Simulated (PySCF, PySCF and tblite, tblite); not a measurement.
# C₇H₅BrN₂: a path driven as a shift of bonds, and NMR exchange

Aim: the barrier and rate of a shift of bonds in C₇H₅BrN₂ (`Brc1cccc2[nH]ncc12`), and what it does to NMR lines.

Programs: PySCF 2.14.0 with density-fitted response routines of our own, and tblite 0.8.0. All values are computed, except where a source is named. Atoms count from 0 throughout.

## 1. The molecule as given

15 atoms, charge 0, multiplicity 1; geometry from: force field or distance geometry start.

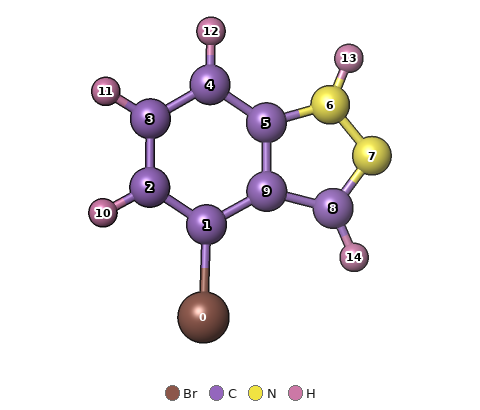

The starting geometry (bromine brown, carbon purple, nitrogen yellow, hydrogen pink), atoms numbered.

## 2. GFN2-xTB relaxation, start minimum

What the job is given:

```
{"job": {"xc": "GFN2-xTB", "basis": "xTB", "kind": "relax"}, "charge": 0, "multiplicity": 1}
Br    -2.217800    -0.975400    -0.635000
C     -0.479900    -0.362500    -0.268900
C      0.024300     0.770300    -0.903800
C      1.304600     1.247000    -0.654600
C      2.140700     0.582900     0.272000
C      1.624200    -0.552900     0.895800
N      2.177200    -1.400800     1.818500
N      1.365800    -2.397000     2.206100
C      0.254000    -2.181900     1.494800
C      0.343400    -1.042400     0.664200
H     -0.610900     1.305900    -1.622700
H      1.663500     2.124900    -1.158500
H      3.139200     0.950600     0.475300
H      3.106000    -1.359500     2.230600
H     -0.593300    -2.843700     1.613400
```

Started as:

```bash
> OMP_NUM_THREADS=1 python ens_run.py task.json out
```

This one command runs the whole study; its stages follow in the order run.

What it wrote:

```text
step      E/eV     max force
  0    -746.95442    2.590
  1    -747.07449    1.087
  2    -747.10031    0.426
  3    -747.11019    0.264
  4    -747.11460    0.133
  5    -747.11576    0.085
  6    -747.11664    0.071
  7    -747.11711    0.057
  8    -747.11740    0.053
  9    -747.11756    0.044
 10    -747.11767    0.042
 11    -747.11776    0.031
 12    -747.11785    0.040
 13    -747.11793    0.037
 14    -747.11800    0.025
 15    -747.11804    0.020
 16    -747.11807    0.018
 17    -747.11809    0.014
 18    -747.11811    0.010
 19    -747.11812    0.008
 20    -747.11812    0.009
 21    -747.11813    0.006
 22    -747.11813    0.003
 23    -747.11814    0.002
```

Relaxing gained 0.164 eV and moved the atoms by 0.03 Å on average (rms).

## 3. Relaxed scan, to the middle

What the job is given:

```
{"job": {"xc": "GFN2-xTB", "basis": "xTB", "coordinate": [["d", [13, 6], 1], ["d", [13, 7], -1]], "kind": "drive"}, "charge": 0, "multiplicity": 1}
Br    -2.223107    -0.995968    -0.619351
C     -0.466553    -0.359887    -0.261966
C      0.018791     0.758786    -0.895237
C      1.313584     1.223879    -0.628473
C      2.146722     0.591410     0.264649
C      1.650197    -0.542754     0.903199
N      2.187694    -1.388264     1.817615
N      1.335605    -2.362181     2.161599
C      0.232457    -2.177075     1.486230
C      0.343036    -1.034521     0.653487
H     -0.599351     1.286411    -1.604830
H      1.656646     2.106552    -1.145939
H      3.142399     0.954498     0.465088
H      3.104339    -1.355484     2.232483
H     -0.601572    -2.840096     1.598554
```

What it wrote:

```text
point  coordinate     E/eV
  0     -0.916     -747.05031
  1     -0.797     -746.84756
  2     -0.665     -746.50289
  3     -0.513     -746.00625
  4     -0.309     -745.35673
  5     -0.028     -745.02295
```

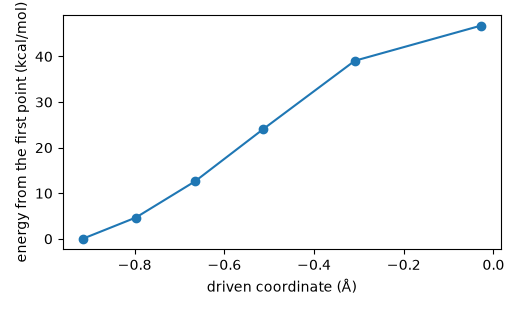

Energy along the scan.

## 4. Relaxed scan, from the middle, back

What the job is given:

```
{"job": {"xc": "GFN2-xTB", "basis": "xTB", "coordinate": [["d", [13, 6], 1], ["d", [13, 7], -1]], "kind": "drive"}, "charge": 0, "multiplicity": 1}
Br    -2.201484    -1.022438    -0.504617
C     -0.434000    -0.361875    -0.239973
C     -0.010100     0.772220    -0.880328
C      1.284678     1.275632    -0.664841
C      2.176286     0.655309     0.170640
C      1.754729    -0.512689     0.817618
N      2.445203    -1.348273     1.622508
N      1.549862    -2.371923     2.016422
C      0.377097    -2.167222     1.449188
C      0.436273    -1.024004     0.633098
H     -0.673943     1.287605    -1.556723
H      1.573035     2.180251    -1.178250
H      3.170572     1.037855     0.332910
H      2.238456    -1.686419     2.733139
H     -0.446319    -2.831663     1.623392
```

What it wrote:

```text
point  coordinate     E/eV
  0     -0.261     -745.34338
  1     -0.425     -745.76855
  2     -0.559     -746.18053
  3     -0.674     -746.53019
  4     -0.773     -746.79404
  5     -0.862     -746.97337
  6     -0.948     -747.08183
  7     -1.030     -747.11781
```

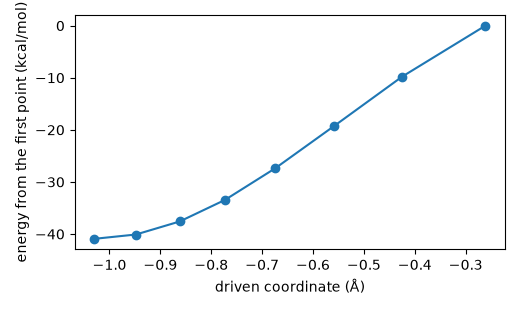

Energy along the scan.

## 5. Relaxed scan, from the middle, on

job is that of step 4.

What it wrote:

```text
point  coordinate     E/eV
  0      0.139     -745.02957
  1      0.389     -745.50467
  2      0.537     -745.99257
  3      0.651     -746.36169
  4      0.753     -746.63794
  5      0.846     -746.82764
  6      0.935     -746.93451
  7      1.021     -746.96006
```

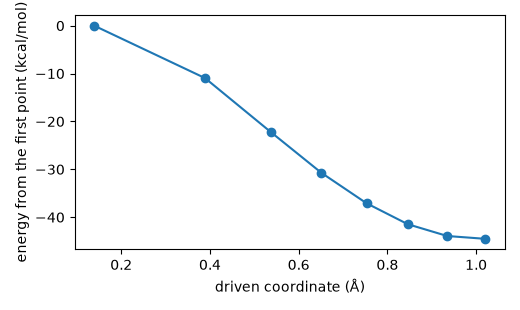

Energy along the scan.

## 6. Nudged elastic band, leg 1

What the job is given:

```
{"job": {"xc": "GFN2-xTB", "basis": "xTB", "kind": "neb"}, "charge": 0, "multiplicity": 1}
Br    -2.204187    -1.036232    -0.659156
C     -0.461143    -0.375148    -0.280728
C      0.011014     0.757049    -0.899785
C      1.295432     1.241193    -0.617347
C      2.130526     0.615073     0.278446
C      1.647472    -0.532779     0.902746
N      2.190517    -1.377190     1.814994
N      1.352177    -2.368919     2.141449
C      0.252575    -2.196574     1.456971
C      0.351342    -1.044490     0.636037
H     -0.609582     1.280824    -1.610113
H      1.628497     2.133729    -1.124450
H      3.117883     0.993593     0.490899
H      3.102117    -1.332452     2.239748
H     -0.570776    -2.875018     1.554542
```

What it wrote:

```text
image   E - E0 / eV
  0       0.0000
  1       0.1305
  2       0.8946
  3       2.1180
  4       1.0011
  5       0.2500
  6       0.1563
```

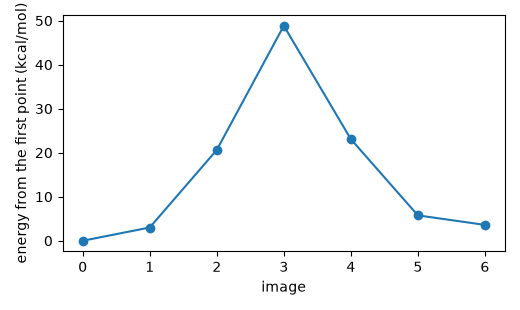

Energy along the band.

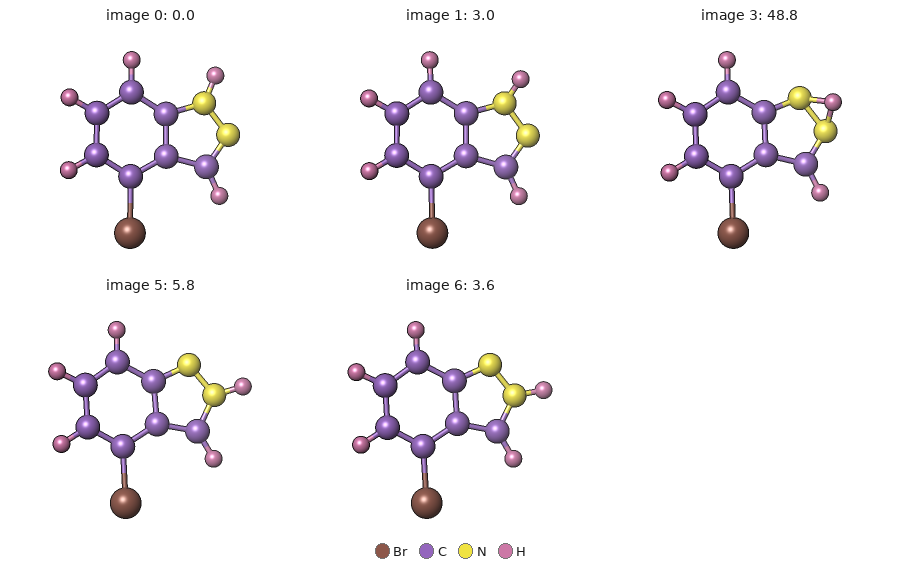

Images along the band, with energies in kcal/mol.

## 7. Saddle search, leg 1

What the job is given:

```
{"job": {"xc": "GFN2-xTB", "basis": "xTB", "kind": "saddle"}, "charge": 0, "multiplicity": 1}
Br    -3.076575    -0.628355    -0.928161
C     -1.315205     0.049923    -0.664689
C     -0.894048     1.180715    -1.309686
C      0.405445     1.679790    -1.101160
C      1.296905     1.066815    -0.262138
C      0.875687    -0.096326     0.399023
N      1.561112    -0.922080     1.210099
N      0.671938    -1.950777     1.594829
C     -0.508640    -1.745421     1.031618
C     -0.445765    -0.607148     0.215348
H     -1.559346     1.697646    -1.984315
H      0.692093     2.576944    -1.628521
H      2.294440     1.446856    -0.114935
H      1.332930    -1.337475     2.335106
H     -1.330972    -2.411109     1.207581
```

What it wrote:

```text
step      E/eV     max force
  0    -745.00014   0.0347
  1    -745.00059   0.0033
lowest wavenumbers (cm-1): -1639.3 123.4 149.4 198.7 251.2 283.4
```

Point group C1; 1 imaginary mode, 1639i cm⁻¹, carried by H13. Steps downhill from it reached both ends.

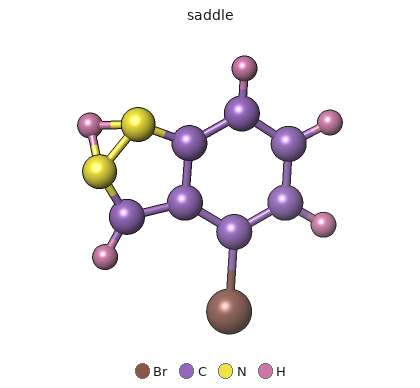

The saddle point.

## 8. Shieldings, start: PBE0/pcSseg-1

What the job is given:

```
{"job": {"kind": "nmr", "xc": "PBE0", "basis": "pcSseg-1", "pop": false}, "charge": 0, "multiplicity": 1}
Br    -2.223107    -0.995968    -0.619351
C     -0.466553    -0.359887    -0.261966
C      0.018791     0.758786    -0.895237
C      1.313584     1.223879    -0.628473
C      2.146722     0.591410     0.264649
C      1.650197    -0.542754     0.903199
N      2.187694    -1.388264     1.817615
N      1.335605    -2.362181     2.161599
C      0.232457    -2.177075     1.486230
C      0.343036    -1.034521     0.653487
H     -0.599351     1.286411    -1.604830
H      1.656646     2.106552    -1.145939
H      3.142399     0.954498     0.465088
H      3.104339    -1.355484     2.232483
H     -0.601572    -2.840096     1.598554
```

What it wrote:

```text
coarse grid: 66192 points
cycle   1  E = -2952.2948279960  dE =  9.857e-01  |g| = 7.871e-01  |ddm| = 4.629e+00
cycle   2  E = -2952.2693484800  dE =  2.548e-02  |g| = 6.436e-01  |ddm| = 1.182e+00
cycle   3  E = -2952.3268160281  dE = -5.747e-02  |g| = 2.804e-01  |ddm| = 7.441e-01
cycle   4  E = -2952.3448765480  dE = -1.806e-02  |g| = 7.191e-02  |ddm| = 2.921e-01
cycle   5  E = -2952.3458432096  dE = -9.667e-04  |g| = 2.347e-02  |ddm| = 9.093e-02
cycle   6  E = -2952.3459636855  dE = -1.205e-04  |g| = 7.630e-03  |ddm| = 3.465e-02
cycle   7  E = -2952.3459766051  dE = -1.292e-05  |g| = 2.226e-03  |ddm| = 1.206e-02
cycle   8  E = -2952.3459778159  dE = -1.211e-06  |g| = 7.676e-04  |ddm| = 3.037e-03
final grid: 140376 points
cycle   9  E = -2952.3459966423  dE =  1.994e-07  |g| = 1.258e-03  |ddm| = 3.136e-03
cycle  10  E = -2952.3459958219  dE =  8.204e-07  |g| = 2.213e-03  |ddm| = 3.255e-03
cycle  11  E = -2952.3459970046  dE = -1.183e-06  |g| = 2.053e-04  |ddm| = 2.186e-03
cycle  12  E = -2952.3459970143  dE = -9.698e-09  |g| = 3.001e-05  |ddm| = 2.366e-04
cycle  13  E = -2952.3459970145  dE = -2.333e-10  |g| = 7.240e-06  |ddm| = 4.685e-05
converged SCF energy = -2952.3459970145

GIAO shielding tensors (ppm)
atom      isotropic    diamagn.    paramagn.     s11        s22        s33       span
  0 Br    2061.021    3122.590   -1061.569   1563.358   1735.220   2884.486   1321.129
  1 C       49.377     248.675    -199.298    -30.534     54.786    123.881    154.415
  2 C       57.087     248.852    -191.765    -40.352     56.353    155.261    195.614
  3 C       55.538     253.649    -198.111    -50.029     43.446    173.197    223.226
  4 C       75.238     252.674    -177.436    -10.322     57.893    178.143    188.465
  5 C       41.593     253.669    -212.076    -29.651     10.342    144.089    173.740
  6 N       68.485     333.922    -265.436    -19.028    104.469    120.015    139.043
  7 N      -87.862     321.469    -409.331   -354.154    -87.943    178.511    532.665
  8 C       48.945     241.879    -192.934    -39.041     54.369    131.508    170.550
  9 C       56.330     252.509    -196.179     -3.109     19.849    152.250    155.359
 10 H       24.109      30.717      -6.608     18.244     23.944     30.138     11.894
 11 H       24.153      29.646      -5.493     19.691     25.789     26.978      7.286
 12 H       24.216      29.555      -5.339     19.149     26.209     27.290      8.141
 13 H       22.118      33.448     -11.330     14.706     24.041     27.607     12.901
 14 H       23.439      28.531      -5.092     18.549     23.386     28.381      9.832
```

Run time: 46 s. Hardware: 1 thread of Arm Neoverse V1, shared host; peak memory 1 GiB.

This run: HOMO -6.68 eV, LUMO -1.21 eV; dipole 2.96 D.

## 9. Shieldings, saddle of leg 1: PBE0/pcSseg-1

What the job is given:

```
{"job": {"kind": "nmr", "xc": "PBE0", "basis": "pcSseg-1", "pop": false}, "charge": 0, "multiplicity": 1}
Br    -3.079564    -0.626244    -0.926626
C     -1.316399     0.048952    -0.664226
C     -0.894710     1.181290    -1.306525
C      0.405998     1.679128    -1.101408
C      1.298156     1.063713    -0.265154
C      0.876472    -0.099483     0.394533
N      1.562201    -0.919939     1.210696
N      0.673545    -1.950071     1.596517
C     -0.506088    -1.746621     1.031178
C     -0.444810    -0.610646     0.211990
H     -1.560924     1.702168    -1.976791
H      0.694408     2.575571    -1.629069
H      2.296065     1.440899    -0.113372
H      1.320471    -1.321284     2.336225
H     -1.324822    -2.417431     1.202031
```

What it wrote:

```text
coarse grid: 66192 points
cycle   1  E = -2952.2099292443  dE =  1.006e+00  |g| = 7.795e-01  |ddm| = 4.586e+00
cycle   2  E = -2952.1902819717  dE =  1.965e-02  |g| = 5.935e-01  |ddm| = 1.087e+00
cycle   3  E = -2952.2334434222  dE = -4.316e-02  |g| = 2.949e-01  |ddm| = 8.164e-01
cycle   4  E = -2952.2559854728  dE = -2.254e-02  |g| = 6.545e-02  |ddm| = 3.599e-01
cycle   5  E = -2952.2567469545  dE = -7.615e-04  |g| = 2.101e-02  |ddm| = 7.503e-02
cycle   6  E = -2952.2568321829  dE = -8.523e-05  |g| = 7.814e-03  |ddm| = 2.545e-02
cycle   7  E = -2952.2568441488  dE = -1.197e-05  |g| = 2.095e-03  |ddm| = 9.349e-03
cycle   8  E = -2952.2568450908  dE = -9.420e-07  |g| = 9.247e-04  |ddm| = 3.172e-03
final grid: 140376 points
cycle   9  E = -2952.2568700235  dE =  6.453e-07  |g| = 1.869e-03  |ddm| = 3.834e-03
cycle  10  E = -2952.2568666090  dE =  3.414e-06  |g| = 4.081e-03  |ddm| = 6.563e-03
cycle  11  E = -2952.2568709075  dE = -4.299e-06  |g| = 2.545e-04  |ddm| = 4.630e-03
cycle  12  E = -2952.2568709199  dE = -1.240e-08  |g| = 3.624e-05  |ddm| = 2.288e-04
cycle  13  E = -2952.2568709202  dE = -2.888e-10  |g| = 8.361e-06  |ddm| = 4.417e-05
converged SCF energy = -2952.2568709202

GIAO shielding tensors (ppm)
atom      isotropic    diamagn.    paramagn.     s11        s22        s33       span
  0 Br    2028.748    3121.610   -1092.863   1538.586   1667.368   2880.290   1341.704
  1 C       49.262     248.654    -199.393    -33.218     57.197    123.806    157.025
  2 C       53.134     248.727    -195.594    -46.130     50.678    154.854    200.984
  3 C       53.935     254.553    -200.618    -52.895     43.028    171.672    224.566
  4 C       63.858     250.307    -186.448    -29.594     45.953    175.216    204.809
  5 C       26.864     249.311    -222.447    -34.806    -18.305    133.702    168.509
  6 N      -27.336     322.534    -349.870   -182.319    -82.656    182.968    365.287
  7 N      -35.367     323.746    -359.113   -218.563    -99.994    212.454    431.017
  8 C       38.823     243.262    -204.439    -44.786     33.748    127.508    172.293
  9 C       45.178     257.813    -212.635    -10.100     -1.365    146.998    157.099
 10 H       23.894      29.825      -5.931     18.142     23.421     30.118     11.976
 11 H       23.987      29.233      -5.247     19.613     25.393     26.953      7.340
 12 H       23.534      29.539      -6.004     18.785     24.986     26.832      8.047
 13 H       16.149      26.745     -10.596      2.031     22.101     24.315     22.284
 14 H       22.879      29.489      -6.609     17.923     22.502     28.212     10.289
```

It took 57 s on 1 thread of Arm Neoverse V1, shared host; peak memory 1.1 GiB.

This run: HOMO -6.84 eV, LUMO -1.74 eV; dipole 1.65 D.

The fields below are evaluated on a grid from the run's orbitals.

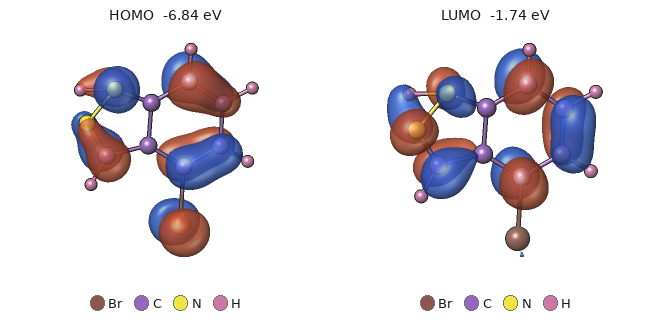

PBE0/pcSseg-1 orbitals near the gap, drawn at the value that encloses 70 % of each; the two colours are the two signs.

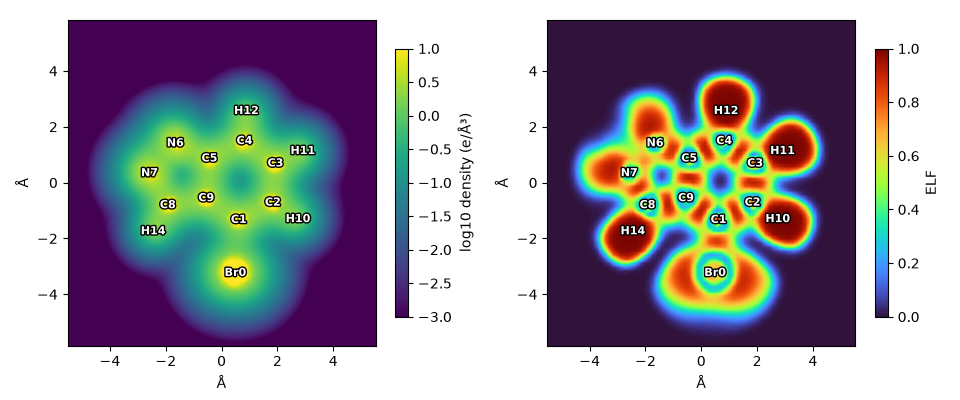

Density (left) and ELF (right) in a plane through or near 14 of the atoms.

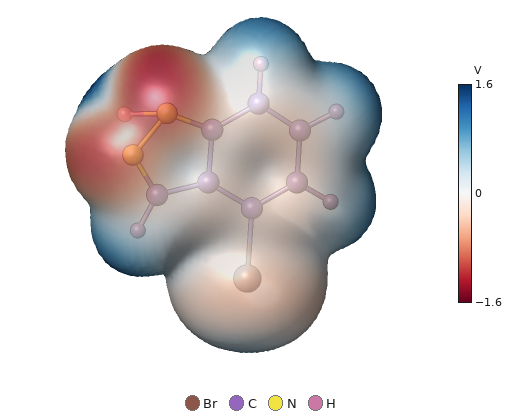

The potential that a unit positive charge feels on the 0.002 e/bohr³ surface, from -1.15 V near N6 to 1.60 V near H13.

## 10. Shieldings, end: PBE0/pcSseg-1

What the job is given:

```
{"job": {"kind": "nmr", "xc": "PBE0", "basis": "pcSseg-1", "pop": false}, "charge": 0, "multiplicity": 1}
Br    -2.158125    -1.094385    -0.497072
C     -0.418938    -0.348347    -0.248728
C     -0.026810     0.764403    -0.935542
C      1.261495     1.308428    -0.744983
C      2.163828     0.757561     0.120259
C      1.776974    -0.388939     0.835492
N      2.463767    -1.106589     1.728137
N      1.645497    -2.078137     2.099638
C      0.443320    -2.052817     1.504591
C      0.467967    -0.954490     0.653205
H     -0.701843     1.237611    -1.631983
H      1.524744     2.189444    -1.310556
H      3.147297     1.173315     0.264958
H      1.966582    -2.750329     2.781533
H     -0.321891    -2.774071     1.705303
```

What it wrote:

```text
coarse grid: 66192 points
cycle   1  E = -2952.2754486142  dE =  1.003e+00  |g| = 8.140e-01  |ddm| = 4.581e+00
cycle   2  E = -2952.2037407194  dE =  7.171e-02  |g| = 8.019e-01  |ddm| = 1.449e+00
cycle   3  E = -2952.3105787100  dE = -1.068e-01  |g| = 3.345e-01  |ddm| = 1.059e+00
cycle   4  E = -2952.3378457569  dE = -2.727e-02  |g| = 7.018e-02  |ddm| = 3.765e-01
cycle   5  E = -2952.3386933492  dE = -8.476e-04  |g| = 3.005e-02  |ddm| = 1.142e-01
cycle   6  E = -2952.3388913023  dE = -1.980e-04  |g| = 1.091e-02  |ddm| = 5.151e-02
cycle   7  E = -2952.3389186693  dE = -2.737e-05  |g| = 1.985e-03  |ddm| = 1.659e-02
cycle   8  E = -2952.3389194986  dE = -8.292e-07  |g| = 7.117e-04  |ddm| = 2.886e-03
final grid: 140376 points
cycle   9  E = -2952.3389498962  dE =  1.675e-07  |g| = 1.164e-03  |ddm| = 3.262e-03
cycle  10  E = -2952.3389492098  dE =  6.865e-07  |g| = 1.990e-03  |ddm| = 3.232e-03
cycle  11  E = -2952.3389502251  dE = -1.015e-06  |g| = 1.963e-04  |ddm| = 2.169e-03
cycle  12  E = -2952.3389502346  dE = -9.539e-09  |g| = 3.220e-05  |ddm| = 2.468e-04
cycle  13  E = -2952.3389502349  dE = -2.419e-10  |g| = 8.191e-06  |ddm| = 5.161e-05
converged SCF energy = -2952.3389502349

GIAO shielding tensors (ppm)
atom      isotropic    diamagn.    paramagn.     s11        s22        s33       span
  0 Br    2053.250    3122.887   -1069.637   1575.457   1684.817   2899.474   1324.017
  1 C       50.659     248.284    -197.625    -32.840     62.287    122.529    155.369
  2 C       55.662     248.839    -193.177    -43.376     55.842    154.521    197.897
  3 C       55.385     253.780    -198.396    -51.905     46.956    171.103    223.008
  4 C       63.181     251.097    -187.917    -33.513     48.760    174.294    207.807
  5 C       34.986     247.310    -212.324    -28.050     -6.687    139.694    167.744
  6 N      -57.279     329.373    -386.652   -287.737    -52.983    168.883    456.620
  7 N       32.241     332.134    -299.892   -100.704     60.429    137.000    237.704
  8 C       61.007     246.649    -185.642     -4.803     48.591    139.231    144.034
  9 C       57.554     251.301    -193.747     -1.447     19.370    154.740    156.187
 10 H       24.110      30.642      -6.533     18.463     23.611     30.256     11.793
 11 H       24.125      29.343      -5.218     19.904     25.563     26.908      7.004
 12 H       23.690      27.960      -4.270     19.269     25.028     26.773      7.504
 13 H       21.178      30.032      -8.853     14.233     22.967     26.334     12.101
 14 H       23.588      30.741      -7.154     18.623     23.945     28.195      9.572
```

Run time: 45 s. Hardware: 1 thread of Arm Neoverse V1, shared host; peak memory 1.1 GiB.

This run: HOMO -6.32 eV, LUMO -1.38 eV; dipole 1.74 D.

(Continued in part 2 of 2.)
